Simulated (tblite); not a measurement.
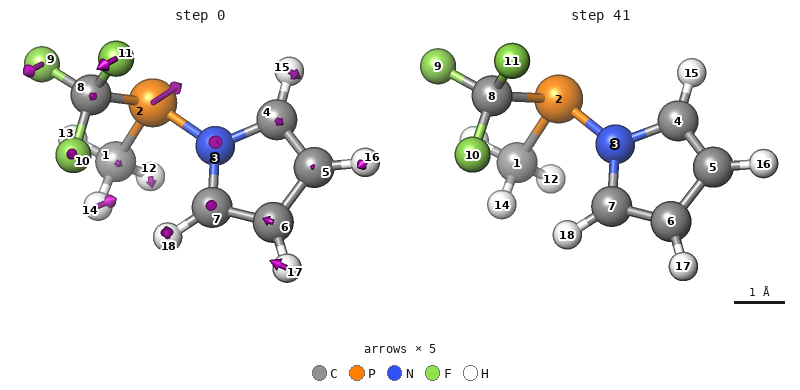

The structure of C₆H₇F₃NP before (left) and after (right) a relaxation, at one scale. The purple arrows give the displacements, magnified 5 times.

Style: ball-and-stick. Shown at a tilt.

All numbers below come from GFN2-xTB geometry optimisation, gas phase (tblite 0.8.0). 

Question: Describe what moved and what it gained.

Answer: The atom that moves furthest after the best rigid fit is P2 (0.21 Å). By element the largest moves are P 0.21 Å, F 0.15 Å, H 0.13 Å, N 0.09 Å, C 0.06 Å. Near-neighbour distances that change, for instance: P2–C8 1.758 → 1.910 Å, C4–C5 1.391 → 1.358 Å, P2–N3 1.736 → 1.705 Å, N3–C7 1.352 → 1.377 Å. Bond angles that change, for instance: P2–C8–F10 108.0° → 115.0°, C1–P2–C8 101.7° → 94.7°, F10–C8–F11 113.5° → 106.9°. After 41 geometry steps the energy has fallen by 16.7 kcal/mol.

Cost: the GFN2-xTB geometry optimisation behind this (18 atoms in its input) needed 1.5 s on one thread of Intel Xeon at 2.5 GHz, with a peak memory of 0.18 GiB. The host was shared with other jobs, which can slow a run.
